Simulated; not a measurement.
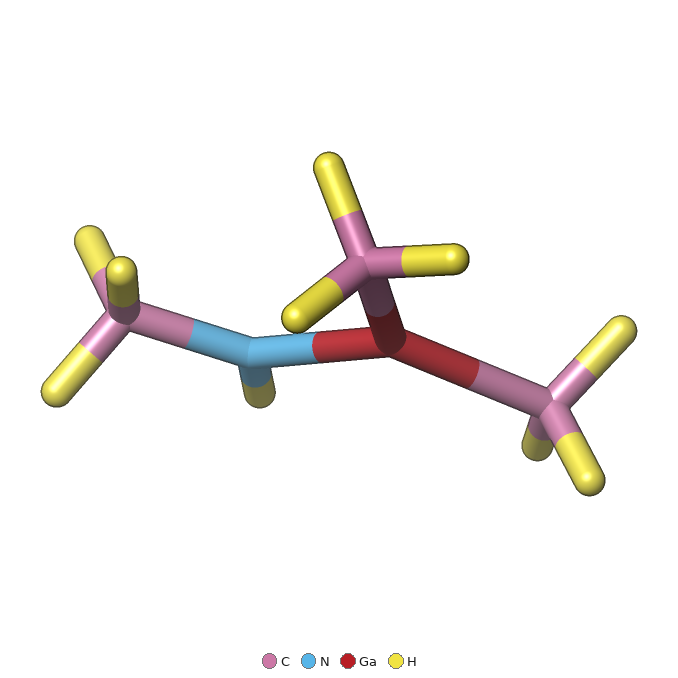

Computed geometry: PBE0-D4/def2-TZVP optimisation. Program: an electronic-structure code.

At this fixed geometry, give HOMO energy (eV) at these levels: B3LYP-D4/def2-TZVPP; PBE-D4/def2-TZVPP; PBE0-D4/def2-QZVPP; PBE0-D4/def2-TZVPP; SPW92 (LDA)/def2-TZVPP; r2SCAN-D4/def2-TZVPP; revPBE-D4/def2-TZVPP; ωB97M-V/def2-SVP; ωB97M-V/def2-TZVPP; ωB97X-V/def2-TZVPP.

```tsv
level	HOMO energy (eV)
B3LYP-D4/def2-TZVPP	−6.15
PBE-D4/def2-TZVPP	−5.09
PBE0-D4/def2-QZVPP	−6.37
PBE0-D4/def2-TZVPP	−6.35
SPW92 (LDA)/def2-TZVPP	−5.24
r2SCAN-D4/def2-TZVPP	−5.31
revPBE-D4/def2-TZVPP	−5.02
ωB97M-V/def2-SVP	−8.56
ωB97M-V/def2-TZVPP	−8.69
ωB97X-V/def2-TZVPP	−8.76
```

Timing: 10 timed runs behind this took 3.2 to 9 s of wall time each (median 5.1 s), on 2 threads of AMD EPYC 7R13, plus one NVIDIA H100 GPU for 9 of the runs. Shared hosts and GPUs; development build.
